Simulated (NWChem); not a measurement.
Energy and gradient calculation, with input and output: Si2NH4F3

- system: Si2NH4F3, SMILES F[SiH2]N[SiH](F)F
- method: HF/3-21G, RHF (NWChem 7.3.0)

The geometry comes from this level: PBE0-D4/def2-TZVP.

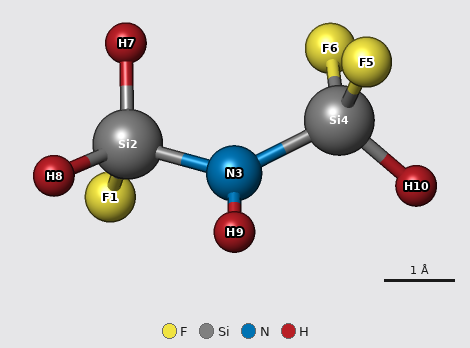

**Figure 1.** The structure as given in the input (ball-and-stick view, seen at a tilt; atoms are numbered from 1 in the order of the input). Bond lengths as drawn: F–Si 1.58 to 1.60 Å, H–N 1.01 Å, H–Si 1.47 to 1.48 Å and N–Si 1.70 to 1.72 Å.

Input file:
```python
from ase.io import read
from ase.calculators.nwchem import NWChem

atoms = read('calc.xyz')

calc = NWChem(
    label='calc',
    theory='scf',
    memory='2200 mb',
    basis='3-21G',
    basispar='spherical bse',
    scf={'nopen': '0', 'rhf': None, 'thresh': '1e-08', 'maxiter': '80'},
)
atoms.calc = calc

forces = atoms.get_forces()
e = atoms.get_potential_energy()
print(f"E = {e:.6f} eV")
print("forces (eV/A):")
for s, f in zip(atoms.symbols, forces):
    print(f"{s:2s} {f[0]:10.5f} {f[1]:10.5f} {f[2]:10.5f}")
print("dipole (e A):", atoms.get_dipole_moment().round(4))
```

File calc.xyz:
```
10

F     -1.074900     2.149100     1.000100
Si    -0.454100     0.712600     1.320300
N     -0.545900    -0.325500    -0.047500
Si     0.593300    -0.606200    -1.277200
F      1.337300    -1.993200    -1.086500
F      1.697500     0.523000    -1.162700
H      0.961200     0.911500     1.684200
H     -1.275700     0.134500     2.405500
H     -1.419500    -0.825900    -0.148200
H      0.006000    -0.619400    -2.624600
```

File calc.nwi:
```
title "calc"

permanent_dir calc

scratch_dir calc

start calc

geometry units angstrom nocenter noautosym noautoz
  F  -1.0749000000000000e+00 2.1490999999999998e+00 1.0001000000000000e+00
  Si -4.5410000000000000e-01 7.1260000000000001e-01 1.3203000000000000e+00
  N  -5.4590000000000005e-01 -3.2550000000000001e-01 -4.7500000000000001e-02
  Si 5.9330000000000005e-01 -6.0619999999999996e-01 -1.2771999999999999e+00
  F  1.3372999999999999e+00 -1.9932000000000001e+00 -1.0865000000000000e+00
  F  1.6975000000000000e+00 5.2300000000000002e-01 -1.1627000000000001e+00
  H  9.6120000000000005e-01 9.1149999999999998e-01 1.6841999999999999e+00
  H  -1.2757000000000001e+00 1.3450000000000001e-01 2.4055000000000000e+00
  H  -1.4195000000000000e+00 -8.2589999999999997e-01 -1.4820000000000000e-01
  H  6.0000000000000001e-03 -6.1939999999999995e-01 -2.6246000000000000e+00
end

memory 2200 mb

basis spherical bse noprint
   * library 3-21G
end

scf
  nopen 0
  rhf
  thresh 1e-08
  maxiter 80
end

task scf gradient
```

Machine: 1 thread of AMD EPYC (Zen 3), 16 GiB of memory available, shared host.

Run as:
```bash
export ASE_NWCHEM_COMMAND="nwchem PREFIX.nwi > PREFIX.nwo"
python run.py
```

Log:
```
E = -25258.733111 eV
forces (eV/A):
F    -0.59213    1.32139   -0.30740
Si    0.73750   -0.77894    0.86878
N    -0.63115   -0.41981   -0.11102
Si   -1.47880    0.00201   -1.05600
F     0.80455   -1.10743    0.20286
F     1.02268    0.95799    0.21803
H    -0.13632   -0.10865    0.00339
H     0.08233   -0.00381   -0.07652
H     0.14038    0.12964    0.04417
H     0.05096    0.00766    0.21371
dipole (e A): [-0.4564 -0.3386  0.0079]
```

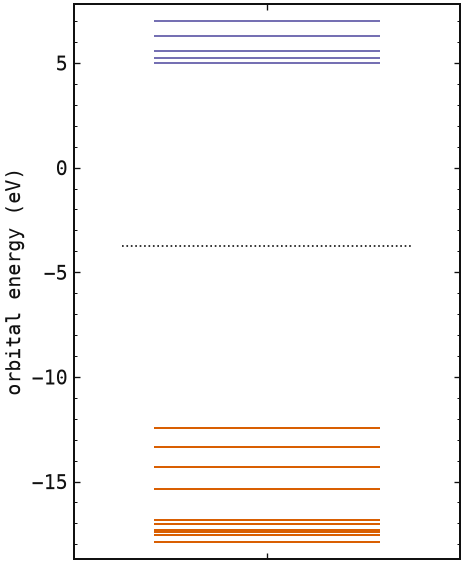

**Figure 2.** Orbital energies near the frontier; the dotted line parts filled from empty levels, and levels within 0.02 eV of each other stand side by side. Highest filled −12.46 eV, lowest empty 5.02 eV, 17.48 eV apart.

Summary:

```json
{"quantity": "outcome", "value": "converged"}
{"quantity": "total energy", "value": "−928.241328 hartree"}
{"quantity": "basis functions", "value": "70"}
{"quantity": "largest force", "value": "1.817 eV/Å"}
{"quantity": "HOMO", "value": "−12.46 eV"}
{"quantity": "LUMO", "value": "5.02 eV"}
{"quantity": "dipole moment", "value": "2.73 D"}
{"quantity": "wall time", "value": "7.8 s"}
{"quantity": "peak memory", "value": "0.098 GiB"}
```
